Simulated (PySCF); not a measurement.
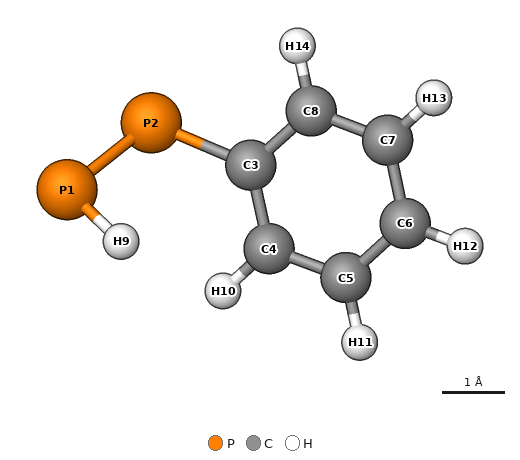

The structure (ball-and-stick view, seen on its broad side; atoms are numbered from 1 in the order of the input). Bond lengths as drawn: C–C 1.38 to 1.39 Å, C–H 1.08 Å, C–P 1.83 Å, H–P 1.40 Å and P–P 2.03 Å.

NMR shielding calculation of C$_{6}$H$_{6}$P$_{2}$

- system: C$_{6}$H$_{6}$P$_{2}$
- method: GIAO CAM-B3LYP/pcSseg-1 NMR shielding, non-relativistic, gas phase (PySCF 2.14.0)

Some settings of this run were made unusual or wrong on purpose. The geometry comes from this level: GFN2-xTB. Figures and captions count atoms from 1; the log counts them from 0 in places.

**Input**
```
{"job": {"kind": "nmr", "xc": "CAM-B3LYP", "basis": "pcSseg-1", "pop": false, "grid": 0, "scf": {"max_cycle": 84}}, "charge": 0, "multiplicity": 1}
P      3.585288    -0.713426     0.001331
P      1.953935    -1.901272    -0.240942
C      0.531600    -0.759563    -0.114146
C      0.413639     0.373536    -0.914405
C     -0.697257     1.188299    -0.806315
C     -1.699162     0.882688     0.100481
C     -1.593827    -0.250088     0.890697
C     -0.491947    -1.076087     0.775053
H      2.935855     0.518408     0.183406
H      1.193433     0.610913    -1.627150
H     -0.782135     2.063720    -1.433550
H     -2.564083     1.523172     0.186045
H     -2.375920    -0.494455     1.594325
H     -0.410095    -1.966317     1.383004
```

The first line tells a small driver script what to run in PySCF; the rest is the geometry in Å.

Launch command:
```bash
OMP_NUM_THREADS=1 python <driver script> task.json out
```

**The program's output**
```
final grid: 13488 points
cycle   1  E = -914.6650373389  dE =  1.491e+00  |g| = 2.756e-01  |ddm| = 3.874e+00
cycle   2  E = -914.6804832094  dE = -1.545e-02  |g| = 1.914e-01  |ddm| = 7.797e-01
cycle   3  E = -914.6893791276  dE = -8.896e-03  |g| = 4.736e-02  |ddm| = 2.116e-01
cycle   4  E = -914.6898690028  dE = -4.899e-04  |g| = 2.596e-02  |ddm| = 9.633e-02
cycle   5  E = -914.6900667663  dE = -1.978e-04  |g| = 5.228e-03  |ddm| = 3.714e-02
cycle   6  E = -914.6900762738  dE = -9.508e-06  |g| = 1.225e-03  |ddm| = 9.656e-03
cycle   7  E = -914.6900768729  dE = -5.991e-07  |g| = 3.836e-04  |ddm| = 2.542e-03
cycle   8  E = -914.6900769435  dE = -7.066e-08  |g| = 2.106e-04  |ddm| = 9.923e-04
cycle   9  E = -914.6900769598  dE = -1.632e-08  |g| = 5.157e-05  |ddm| = 3.423e-04
cycle  10  E = -914.6900769618  dE = -1.939e-09  |g| = 2.212e-05  |ddm| = 1.557e-04
cycle  11  E = -914.6900769620  dE = -2.049e-10  |g| = 8.554e-06  |ddm| = 4.500e-05
converged SCF energy = -914.6900769620

GIAO shielding tensors (ppm)
atom      isotropic    diamagn.    paramagn.     s11        s22        s33       span
  0 P     -292.204     966.883   -1259.087  -1191.615   -102.958    417.962   1609.578
  1 P     -406.389     966.781   -1373.170  -1355.090   -290.631    426.554   1781.644
  2 C       14.952     265.607    -250.655    -64.581    -41.055    150.494    215.074
  3 C       46.088     253.719    -207.630    -61.754     39.341    160.679    222.434
  4 C       46.166     254.235    -208.069    -70.658     33.781    175.376    246.034
  5 C       46.460     254.045    -207.585    -70.710     31.737    178.353    249.063
  6 C       49.910     253.774    -203.864    -63.310     36.047    176.993    240.302
  7 C       49.119     252.404    -203.286    -57.462     31.580    173.237    230.699
  8 H       21.372      32.717     -11.346     14.244     23.106     26.765     12.521
  9 H       23.978      33.719      -9.741     20.473     22.773     28.688      8.215
 10 H       24.015      31.065      -7.050     20.856     24.001     27.188      6.332
 11 H       24.129      30.315      -6.186     20.996     24.417     26.974      5.978
 12 H       24.161      30.311      -6.150     20.802     24.754     26.926      6.123
 13 H       24.148      31.770      -7.622     20.228     23.705     28.511      8.283
```

**Outcome**

| quantity | value |
| --- | --- |
| outcome | converged |
| total energy | −914.690077 hartree |
| HOMO | −8.13 eV |
| LUMO | −1.74 eV |
| dipole moment | 2.50 D |
| isotropic shielding, P | −406.4 to −292.2 ppm |
| isotropic shielding, C | 15.0 to 49.9 ppm |
| isotropic shielding, H | 21.4 to 24.2 ppm |
| hardware | 1 CPU thread, shared host |
| wall time | 15 s |
| peak memory | 0.87 GiB |

**What went wrong**

Some settings of this run were drawn to be unusual or wrong; see grid = 0. It converged; results that depend on the unusual settings are not reference values.

Hardware used: one thread of AMD EPYC 9R14. The machine was shared with other jobs.
